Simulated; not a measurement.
**Run report: CH9AlSi, molecular dynamics (part 1 of 3)**

System: CH9AlSi.
Method: RKS PBE0-D4/6-31G*.

It belongs to a series of runs on one base structure; here: dynamics from the highest image of the converged band.

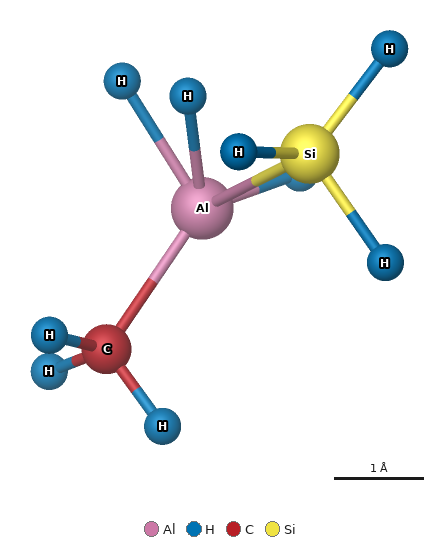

The structure as given in the input (ball-and-stick view, seen at a tilt). Sticks mark near contacts.

## The input
```yaml
crystal:
  periodic: [false, false, false]
  atoms:
    - { symbol: Al, position_ang: [-0.026464, -0.131342, -0.079046] }
    - { symbol: H, position_ang: [0.024196, 0.328872, 1.579547] }
    - { symbol: H, position_ang: [1.427471, 0.141768, -0.644088] }
    - { symbol: C, position_ang: [-1.85088, -0.009002, -0.779333] }
    - { symbol: H, position_ang: [-2.583643, -0.322847, -0.027857] }
    - { symbol: H, position_ang: [-2.09641, 1.017738, -1.073266] }
    - { symbol: H, position_ang: [-1.98178, -0.646582, -1.660728] }
    - { symbol: Si, position_ang: [0.239255, -2.573333, 0.862343] }
    - { symbol: H, position_ang: [0.130377, -3.254009, -0.465356] }
    - { symbol: H, position_ang: [1.557101, -2.936217, 1.45585] }
    - { symbol: H, position_ang: [-0.842844, -3.125527, 1.728407] }
    - { symbol: H, position_ang: [0.109816, -0.783217, 1.479723] }
basis:
  gaussian: { orbitals: "6-31G*" }
hamiltonian:
  xc: pbe0
  dispersion: d4
md:
  timestep: 0.5
  n_steps: 200
  ensemble: nve
  temperature: 300.0
  initial_velocities: maxwell_boltzmann
  seed: 4253
```

Run on 1 thread of Arm Neoverse V1, 24 GiB of memory available, shared host.

Run as:
```bash
dft run input.yaml --threads 1 --pin off --max-ram 2048MiB --backend cpu --events-out ev --progress --plain --runs-dir out
```

## What the program printed
```
Engine: dft, aarch64-unknown-linux-gnu
Functional definition: PBE0
  parameter a = 0.25
  parameter kappa = 0.804
  parameter beta = 0.06672455060314922
  exchange = (1 - a)*pbe_x(kappa = kappa, mu = beta*pi^2/3) + a*exact_x
  correlation = pbe_c(beta = beta)
815 factors; integrals over basis functions are off by at most 6.2e-4 eV
mean field evaluation 1: about -15643.3470 eV, gradient 4.0e1 eV
mean field evaluation 2: about -15641.5622 eV, gradient 4.5e1 eV
mean field evaluation 4: about -15647.1861 eV, gradient 6.7e-1 eV
mean field evaluation 8: about -15647.2007 eV, gradient 3.8e-2 eV
mean field -15647.20071756 eV, -575.0240203168 hartree, gradient 3.4e-5 eV, S^2 0.000000; 0 other end points of the search recorded, 0 dependent functions left out
the calculation of the forces begins
reference -15647.20075114 eV, -575.0240215508 hartree; 21, 21 occupied and 50, 50 virtual orbitals, 815 factors
md step     0: t =     0.00 fs  T =   300.0 K  F+E_penalty+E_count = -15647.38325355 eV  E_kin = 0.387780 eV  conserved = -15646.99547355 eV  (23 SCF iters)
these checks for a lower state are left out or cut short: starts, cluster_reference, orbital_swaps, neighbouring_geometries, increment
815 factors; integrals over basis functions are off by at most 6.2e-4 eV
mean field evaluation 16: about -15647.1779 eV, gradient 7.8e-1 eV
mean field -15647.19369472 eV, -575.0237622322 hartree, gradient 6.0e-5 eV, S^2 0.000000; 0 other end points of the search recorded, 0 dependent functions left out
the calculation of the forces begins
reference -15647.19372828 eV, -575.0237634655 hartree; 21, 21 occupied and 50, 50 virtual orbitals, 815 factors
md step     1: t =     0.50 fs  T =   294.7 K  F+E_penalty+E_count = -15647.37631316 eV  E_kin = 0.380968 eV  conserved = -15646.99534524 eV  (24 SCF iters)
[... from here on the SCF iterations and repeated set-up lines of each step are left out, up to the last step ...]
md step     2: t =     1.00 fs  T =   279.9 K  F+E_penalty+E_count = -15647.35683397 eV  E_kin = 0.361769 eV  conserved = -15646.99506461 eV  (24 SCF iters)
md step     3: t =     1.50 fs  T =   258.7 K  F+E_penalty+E_count = -15647.32913495 eV  E_kin = 0.334416 eV  conserved = -15646.99471906 eV  (25 SCF iters)
md step     4: t =     2.00 fs  T =   235.4 K  F+E_penalty+E_count = -15647.29861838 eV  E_kin = 0.304225 eV  conserved = -15646.99439346 eV  (22 SCF iters)
md step     5: t =     2.50 fs  T =   213.7 K  F+E_penalty+E_count = -15647.27042045 eV  E_kin = 0.276267 eV  conserved = -15646.99415347 eV  (21 SCF iters)
md step     6: t =     3.00 fs  T =   196.7 K  F+E_penalty+E_count = -15647.24835090 eV  E_kin = 0.254314 eV  conserved = -15646.99403723 eV  (21 SCF iters)
md step     7: t =     3.50 fs  T =   185.8 K  F+E_penalty+E_count = -15647.23427305 eV  E_kin = 0.240220 eV  conserved = -15646.99405256 eV  (23 SCF iters)
md step     8: t =     4.00 fs  T =   180.9 K  F+E_penalty+E_count = -15647.22797243 eV  E_kin = 0.233793 eV  conserved = -15646.99417957 eV  (22 SCF iters)
md step     9: t =     4.50 fs  T =   180.3 K  F+E_penalty+E_count = -15647.22747772 eV  E_kin = 0.233101 eV  conserved = -15646.99437655 eV  (23 SCF iters)
md step    10: t =     5.00 fs  T =   181.9 K  F+E_penalty+E_count = -15647.22974928 eV  E_kin = 0.235165 eV  conserved = -15646.99458417 eV  (25 SCF iters)
md step    11: t =     5.50 fs  T =   183.3 K  F+E_penalty+E_count = -15647.23164286 eV  E_kin = 0.236910 eV  conserved = -15646.99473273 eV  (24 SCF iters)
md step    12: t =     6.00 fs  T =   182.8 K  F+E_penalty+E_count = -15647.23101946 eV  E_kin = 0.236263 eV  conserved = -15646.99475635 eV  (24 SCF iters)
md step    13: t =     6.50 fs  T =   180.4 K  F+E_penalty+E_count = -15647.22775707 eV  E_kin = 0.233138 eV  conserved = -15646.99461908 eV  (24 SCF iters)
md step    14: t =     7.00 fs  T =   177.8 K  F+E_penalty+E_count = -15647.22423799 eV  E_kin = 0.229886 eV  conserved = -15646.99435166 eV  (24 SCF iters)
md step    15: t =     7.50 fs  T =   178.5 K  F+E_penalty+E_count = -15647.22480058 eV  E_kin = 0.230735 eV  conserved = -15646.99406592 eV  (24 SCF iters)
md step    16: t =     8.00 fs  T =   185.7 K  F+E_penalty+E_count = -15647.23398895 eV  E_kin = 0.240074 eV  conserved = -15646.99391535 eV  (24 SCF iters)
md step    17: t =     8.50 fs  T =   201.3 K  F+E_penalty+E_count = -15647.25422994 eV  E_kin = 0.260224 eV  conserved = -15646.99400567 eV  (24 SCF iters)
md step    18: t =     9.00 fs  T =   224.3 K  F+E_penalty+E_count = -15647.28427552 eV  E_kin = 0.289960 eV  conserved = -15646.99431515 eV  (24 SCF iters)
md step    19: t =     9.50 fs  T =   251.3 K  F+E_penalty+E_count = -15647.31954330 eV  E_kin = 0.324843 eV  conserved = -15646.99469990 eV  (23 SCF iters)
md step    20: t =    10.00 fs  T =   278.0 K  F+E_penalty+E_count = -15647.35426900 eV  E_kin = 0.359286 eV  conserved = -15646.99498274 eV  (24 SCF iters)
md step    21: t =    10.50 fs  T =   301.0 K  F+E_penalty+E_count = -15647.38418284 eV  E_kin = 0.389132 eV  conserved = -15646.99505068 eV  (25 SCF iters)
md step    22: t =    11.00 fs  T =   319.8 K  F+E_penalty+E_count = -15647.40825149 eV  E_kin = 0.413352 eV  conserved = -15646.99489907 eV  (24 SCF iters)
md step    23: t =    11.50 fs  T =   335.9 K  F+E_penalty+E_count = -15647.42879156 eV  E_kin = 0.434178 eV  conserved = -15646.99461401 eV  (24 SCF iters)
md step    24: t =    12.00 fs  T =   352.7 K  F+E_penalty+E_count = -15647.45018479 eV  E_kin = 0.455864 eV  conserved = -15646.99432082 eV  (24 SCF iters, 3 dispersion substeps)
md step    25: t =    12.50 fs  T =   373.5 K  F+E_penalty+E_count = -15647.47696687 eV  E_kin = 0.482839 eV  conserved = -15646.99412767 eV  (25 SCF iters, 3 dispersion substeps)
md step    26: t =    13.00 fs  T =   400.8 K  F+E_penalty+E_count = -15647.51215137 eV  E_kin = 0.518064 eV  conserved = -15646.99408742 eV  (22 SCF iters, 3 dispersion substeps)
md step    27: t =    13.50 fs  T =   434.9 K  F+E_penalty+E_count = -15647.55638445 eV  E_kin = 0.562193 eV  conserved = -15646.99419191 eV  (22 SCF iters, 3 dispersion substeps)
md step    28: t =    14.00 fs  T =   474.7 K  F+E_penalty+E_count = -15647.60804202 eV  E_kin = 0.613649 eV  conserved = -15646.99439265 eV  (22 SCF iters, 3 dispersion substeps)
md step    29: t =    14.50 fs  T =   517.8 K  F+E_penalty+E_count = -15647.66395614 eV  E_kin = 0.669322 eV  conserved = -15646.99463368 eV  (22 SCF iters, 3 dispersion substeps)
md step    30: t =    15.00 fs  T =   561.2 K  F+E_penalty+E_count = -15647.72030196 eV  E_kin = 0.725432 eV  conserved = -15646.99486984 eV  (24 SCF iters, 3 dispersion substeps)
md step    31: t =    15.50 fs  T =   602.1 K  F+E_penalty+E_count = -15647.77334828 eV  E_kin = 0.778281 eV  conserved = -15646.99506755 eV  (24 SCF iters, 3 dispersion substeps)
md step    32: t =    16.00 fs  T =   638.1 K  F+E_penalty+E_count = -15647.82003559 eV  E_kin = 0.824839 eV  conserved = -15646.99519611 eV  (24 SCF iters, 3 dispersion substeps)
md step    33: t =    16.50 fs  T =   667.9 K  F+E_penalty+E_count = -15647.85849240 eV  E_kin = 0.863269 eV  conserved = -15646.99522311 eV  (24 SCF iters, 3 dispersion substeps)
md step    34: t =    17.00 fs  T =   691.2 K  F+E_penalty+E_count = -15647.88853050 eV  E_kin = 0.893403 eV  conserved = -15646.99512738 eV  (24 SCF iters, 3 dispersion substeps)
md step    35: t =    17.50 fs  T =   709.4 K  F+E_penalty+E_count = -15647.91191093 eV  E_kin = 0.916981 eV  conserved = -15646.99492957 eV  (24 SCF iters, 3 dispersion substeps)
md step    36: t =    18.00 fs  T =   725.1 K  F+E_penalty+E_count = -15647.93196398 eV  E_kin = 0.937258 eV  conserved = -15646.99470644 eV  (24 SCF iters, 3 dispersion substeps)
md step    37: t =    18.50 fs  T =   741.0 K  F+E_penalty+E_count = -15647.95236154 eV  E_kin = 0.957796 eV  conserved = -15646.99456527 eV  (24 SCF iters, 3 dispersion substeps)
md step    38: t =    19.00 fs  T =   758.9 K  F+E_penalty+E_count = -15647.97548981 eV  E_kin = 0.980915 eV  conserved = -15646.99457437 eV  (24 SCF iters, 3 dispersion substeps)
md step    39: t =    19.50 fs  T =   778.8 K  F+E_penalty+E_count = -15648.00143613 eV  E_kin = 1.006723 eV  conserved = -15646.99471301 eV  (24 SCF iters, 3 dispersion substeps)
md step    40: t =    20.00 fs  T =   799.4 K  F+E_penalty+E_count = -15648.02822480 eV  E_kin = 1.033311 eV  conserved = -15646.99491408 eV  (24 SCF iters, 3 dispersion substeps)
md step    41: t =    20.50 fs  T =   818.2 K  F+E_penalty+E_count = -15648.05273895 eV  E_kin = 1.057603 eV  conserved = -15646.99513625 eV  (24 SCF iters, 3 dispersion substeps)
md step    42: t =    21.00 fs  T =   832.4 K  F+E_penalty+E_count = -15648.07137848 eV  E_kin = 1.076023 eV  conserved = -15646.99535588 eV  (24 SCF iters, 3 dispersion substeps)
md step    43: t =    21.50 fs  T =   839.4 K  F+E_penalty+E_count = -15648.08055971 eV  E_kin = 1.085056 eV  conserved = -15646.99550340 eV  (24 SCF iters, 3 dispersion substeps)
md step    44: t =    22.00 fs  T =   837.4 K  F+E_penalty+E_count = -15648.07786427 eV  E_kin = 1.082390 eV  conserved = -15646.99547416 eV  (24 SCF iters, 3 dispersion substeps)
md step    45: t =    22.50 fs  T =   826.5 K  F+E_penalty+E_count = -15648.06361899 eV  E_kin = 1.068392 eV  conserved = -15646.99522679 eV  (24 SCF iters, 3 dispersion substeps)
md step    46: t =    23.00 fs  T =   809.8 K  F+E_penalty+E_count = -15648.04154029 eV  E_kin = 1.046708 eV  conserved = -15646.99483246 eV  (24 SCF iters, 3 dispersion substeps)
md step    47: t =    23.50 fs  T =   791.6 K  F+E_penalty+E_count = -15648.01766157 eV  E_kin = 1.023227 eV  conserved = -15646.99443434 eV  (24 SCF iters, 3 dispersion substeps)
md step    48: t =    24.00 fs  T =   776.7 K  F+E_penalty+E_count = -15647.99812459 eV  E_kin = 1.003956 eV  conserved = -15646.99416878 eV  (22 SCF iters, 3 dispersion substeps)
md step    49: t =    24.50 fs  T =   768.2 K  F+E_penalty+E_count = -15647.98703105 eV  E_kin = 0.992917 eV  conserved = -15646.99411404 eV  (21 SCF iters, 3 dispersion substeps)
md step    50: t =    25.00 fs  T =   766.6 K  F+E_penalty+E_count = -15647.98517913 eV  E_kin = 0.990899 eV  conserved = -15646.99428048 eV  (22 SCF iters, 3 dispersion substeps)
md step    51: t =    25.50 fs  T =   770.0 K  F+E_penalty+E_count = -15647.98988806 eV  E_kin = 0.995272 eV  conserved = -15646.99461641 eV  (21 SCF iters, 3 dispersion substeps)
md step    52: t =    26.00 fs  T =   774.3 K  F+E_penalty+E_count = -15647.99584463 eV  E_kin = 1.000835 eV  conserved = -15646.99500956 eV  (24 SCF iters, 3 dispersion substeps)
md step    53: t =    26.50 fs  T =   774.9 K  F+E_penalty+E_count = -15647.99693321 eV  E_kin = 1.001637 eV  conserved = -15646.99529663 eV  (24 SCF iters, 3 dispersion substeps)
md step    54: t =    27.00 fs  T =   768.6 K  F+E_penalty+E_count = -15647.98881769 eV  E_kin = 0.993500 eV  conserved = -15646.99531811 eV  (24 SCF iters, 3 dispersion substeps)
md step    55: t =    27.50 fs  T =   755.3 K  F+E_penalty+E_count = -15647.97136155 eV  E_kin = 0.976342 eV  conserved = -15646.99501971 eV  (24 SCF iters, 3 dispersion substeps)
md step    56: t =    28.00 fs  T =   738.7 K  F+E_penalty+E_count = -15647.94933185 eV  E_kin = 0.954799 eV  conserved = -15646.99453309 eV  (24 SCF iters, 3 dispersion substeps)
md step    57: t =    28.50 fs  T =   724.3 K  F+E_penalty+E_count = -15647.93030068 eV  E_kin = 0.936182 eV  conserved = -15646.99411867 eV  (22 SCF iters, 3 dispersion substeps)
md step    58: t =    29.00 fs  T =   716.9 K  F+E_penalty+E_count = -15647.92069513 eV  E_kin = 0.926715 eV  conserved = -15646.99398009 eV  (22 SCF iters, 3 dispersion substeps)
md step    59: t =    29.50 fs  T =   718.4 K  F+E_penalty+E_count = -15647.92271629 eV  E_kin = 0.928582 eV  conserved = -15646.99413379 eV  (22 SCF iters, 3 dispersion substeps)
md step    60: t =    30.00 fs  T =   726.9 K  F+E_penalty+E_count = -15647.93403372 eV  E_kin = 0.939584 eV  conserved = -15646.99444965 eV  (24 SCF iters, 3 dispersion substeps)
md step    61: t =    30.50 fs  T =   738.8 K  F+E_penalty+E_count = -15647.94974177 eV  E_kin = 0.954975 eV  conserved = -15646.99476671 eV  (24 SCF iters, 3 dispersion substeps)
md step    62: t =    31.00 fs  T =   750.4 K  F+E_penalty+E_count = -15647.96487446 eV  E_kin = 0.969911 eV  conserved = -15646.99496303 eV  (24 SCF iters, 3 dispersion substeps)
md step    63: t =    31.50 fs  T =   759.1 K  F+E_penalty+E_count = -15647.97626068 eV  E_kin = 0.981262 eV  conserved = -15646.99499893 eV  (24 SCF iters, 3 dispersion substeps)
md step    64: t =    32.00 fs  T =   764.5 K  F+E_penalty+E_count = -15647.98316139 eV  E_kin = 0.988249 eV  conserved = -15646.99491203 eV  (24 SCF iters, 3 dispersion substeps)
md step    65: t =    32.50 fs  T =   767.4 K  F+E_penalty+E_count = -15647.98671263 eV  E_kin = 0.991922 eV  conserved = -15646.99479020 eV  (24 SCF iters, 3 dispersion substeps)
md step    66: t =    33.00 fs  T =   768.9 K  F+E_penalty+E_count = -15647.98861545 eV  E_kin = 0.993896 eV  conserved = -15646.99471911 eV  (24 SCF iters, 3 dispersion substeps)
md step    67: t =    33.50 fs  T =   769.9 K  F+E_penalty+E_count = -15647.98986592 eV  E_kin = 0.995139 eV  conserved = -15646.99472677 eV  (24 SCF iters, 3 dispersion substeps)
md step    68: t =    34.00 fs  T =   770.2 K  F+E_penalty+E_count = -15647.99035963 eV  E_kin = 0.995600 eV  conserved = -15646.99475924 eV  (24 SCF iters, 3 dispersion substeps)
md step    69: t =    34.50 fs  T =   769.8 K  F+E_penalty+E_count = -15647.98971137 eV  E_kin = 0.994990 eV  conserved = -15646.99472103 eV  (24 SCF iters, 3 dispersion substeps)
md step    70: t =    35.00 fs  T =   769.0 K  F+E_penalty+E_count = -15647.98862278 eV  E_kin = 0.994044 eV  conserved = -15646.99457902 eV  (23 SCF iters, 3 dispersion substeps)
md step    71: t =    35.50 fs  T =   769.6 K  F+E_penalty+E_count = -15647.98925571 eV  E_kin = 0.994812 eV  conserved = -15646.99444352 eV  (21 SCF iters, 3 dispersion substeps)
md step    72: t =    36.00 fs  T =   772.9 K  F+E_penalty+E_count = -15647.99353319 eV  E_kin = 0.999034 eV  conserved = -15646.99449908 eV  (22 SCF iters, 3 dispersion substeps)
md step    73: t =    36.50 fs  T =   778.0 K  F+E_penalty+E_count = -15648.00048098 eV  E_kin = 1.005676 eV  conserved = -15646.99480517 eV  (24 SCF iters, 3 dispersion substeps)
md step    74: t =    37.00 fs  T =   781.6 K  F+E_penalty+E_count = -15648.00544248 eV  E_kin = 1.010243 eV  conserved = -15646.99519975 eV  (24 SCF iters, 3 dispersion substeps)
md step    75: t =    37.50 fs  T =   779.1 K  F+E_penalty+E_count = -15648.00249728 eV  E_kin = 1.007062 eV  conserved = -15646.99543484 eV  (24 SCF iters, 3 dispersion substeps)
md step    76: t =    38.00 fs  T =   768.1 K  F+E_penalty+E_count = -15647.98818805 eV  E_kin = 0.992823 eV  conserved = -15646.99536474 eV  (24 SCF iters, 3 dispersion substeps)
md step    77: t =    38.50 fs  T =   749.5 K  F+E_penalty+E_count = -15647.96377663 eV  E_kin = 0.968769 eV  conserved = -15646.99500768 eV  (24 SCF iters, 3 dispersion substeps)
md step    78: t =    39.00 fs  T =   727.6 K  F+E_penalty+E_count = -15647.93498986 eV  E_kin = 0.940489 eV  conserved = -15646.99450081 eV  (24 SCF iters, 3 dispersion substeps)
md step    79: t =    39.50 fs  T =   708.5 K  F+E_penalty+E_count = -15647.90984256 eV  E_kin = 0.915802 eV  conserved = -15646.99404095 eV  (24 SCF iters, 3 dispersion substeps)
md step    80: t =    40.00 fs  T =   697.6 K  F+E_penalty+E_count = -15647.89551151 eV  E_kin = 0.901687 eV  conserved = -15646.99382414 eV  (22 SCF iters, 3 dispersion substeps)
md step    81: t =    40.50 fs  T =   697.3 K  F+E_penalty+E_count = -15647.89530249 eV  E_kin = 0.901342 eV  conserved = -15646.99396010 eV  (23 SCF iters, 3 dispersion substeps)
md step    82: t =    41.00 fs  T =   706.1 K  F+E_penalty+E_count = -15647.90703528 eV  E_kin = 0.912646 eV  conserved = -15646.99438960 eV  (22 SCF iters, 3 dispersion substeps)
md step    83: t =    41.50 fs  T =   718.8 K  F+E_penalty+E_count = -15647.92402358 eV  E_kin = 0.929138 eV  conserved = -15646.99488513 eV  (24 SCF iters, 3 dispersion substeps)
md step    84: t =    42.00 fs  T =   729.8 K  F+E_penalty+E_count = -15647.93856230 eV  E_kin = 0.943387 eV  conserved = -15646.99517561 eV  (24 SCF iters, 3 dispersion substeps)
md step    85: t =    42.50 fs  T =   735.6 K  F+E_penalty+E_count = -15647.94601136 eV  E_kin = 0.950879 eV  conserved = -15646.99513270 eV  (24 SCF iters, 3 dispersion substeps)
md step    86: t =    43.00 fs  T =   736.4 K  F+E_penalty+E_count = -15647.94669975 eV  E_kin = 0.951823 eV  conserved = -15646.99487699 eV  (23 SCF iters, 3 dispersion substeps)
md step    87: t =    43.50 fs  T =   734.6 K  F+E_penalty+E_count = -15647.94416448 eV  E_kin = 0.949492 eV  conserved = -15646.99467257 eV  (24 SCF iters, 3 dispersion substeps)
```

Timing: the PBE0-D4/6-31G* dynamics run behind this (12 atoms in its input) took 11 min of wall time on one thread of Arm Neoverse V1. The machine was shared, so the time is rough. The program was a development build.
